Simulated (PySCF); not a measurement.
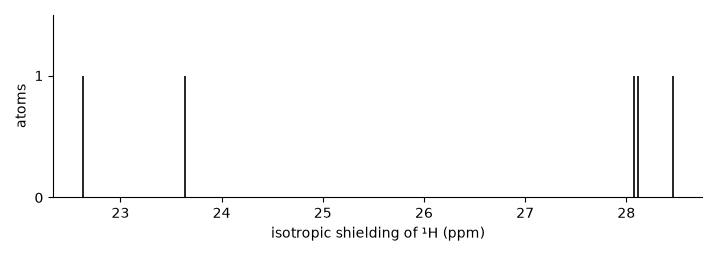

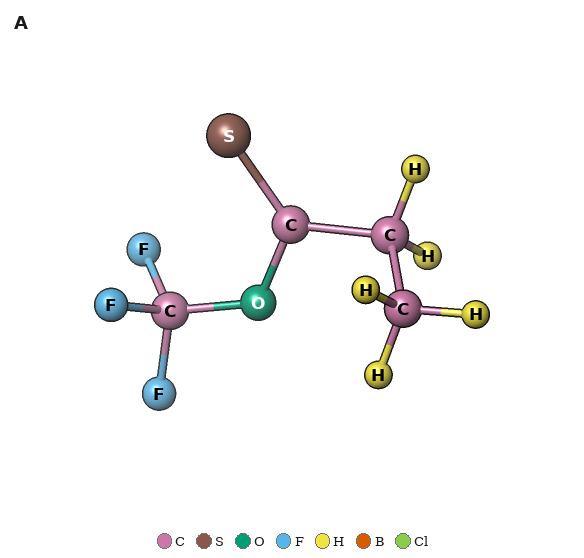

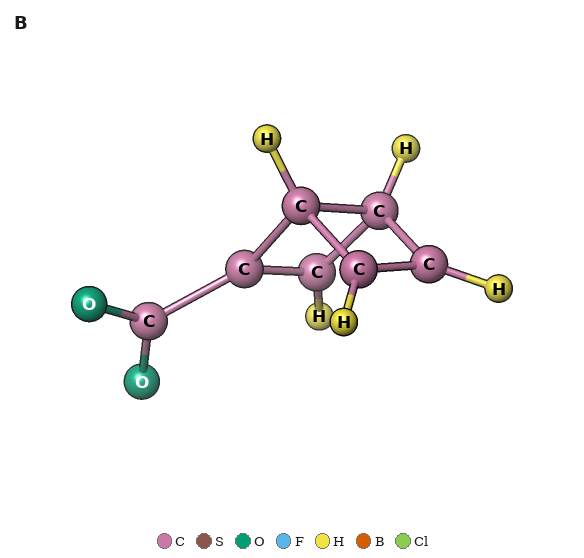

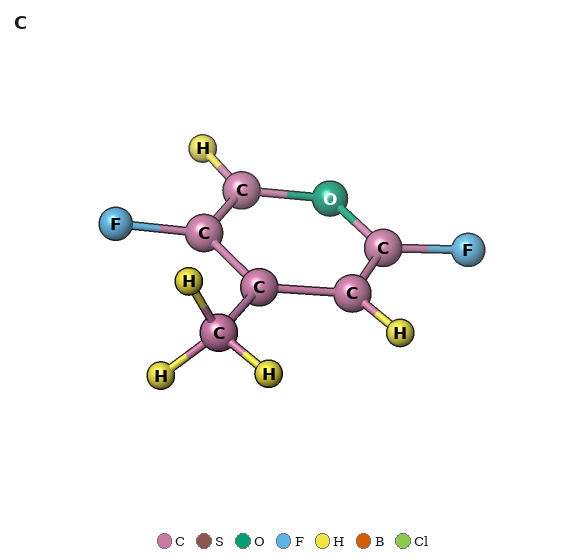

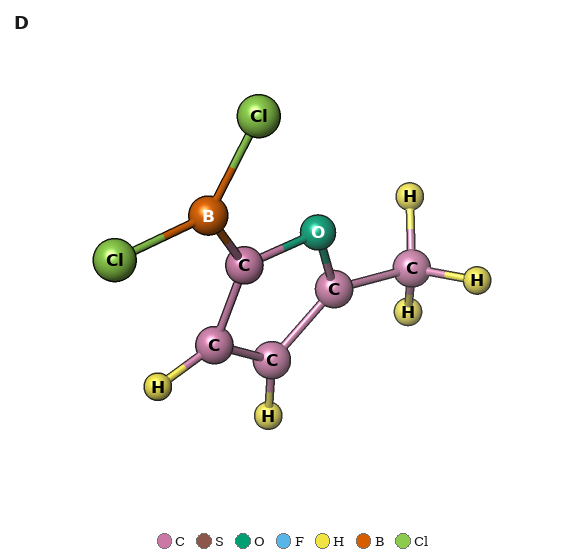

The sticks are computed shieldings of one of the molecules, for one fixed geometry (GFN2-xTB) with near-equal lines merged to their mean. Low shielding means a high chemical shift. Method: GIAO PBE0/pcSseg-1 NMR shielding, non-relativistic, gas phase (PySCF 2.14.0).

### Match the spectrum to a structure.

C, `Cc1cc(F)[o+]cc1F`. Its 5 H atoms give lines at 22.63, 23.64, 28.08, 28.12, 28.46 ppm.

The geometry is semi-empirical. Around B such bond lengths and angles can be off by a tenth of an ångström or more and by several degrees, and values that hang on the shape move with them.

Time and hardware: 4 timed runs behind this (PBE0/pcSseg-1 NMR shielding; inputs of 14 atoms) needed 21 to 28 s of wall time each, on one thread of Arm Neoverse V1 or Arm Neoverse V2. The hosts were shared with other jobs, which can slow a run.
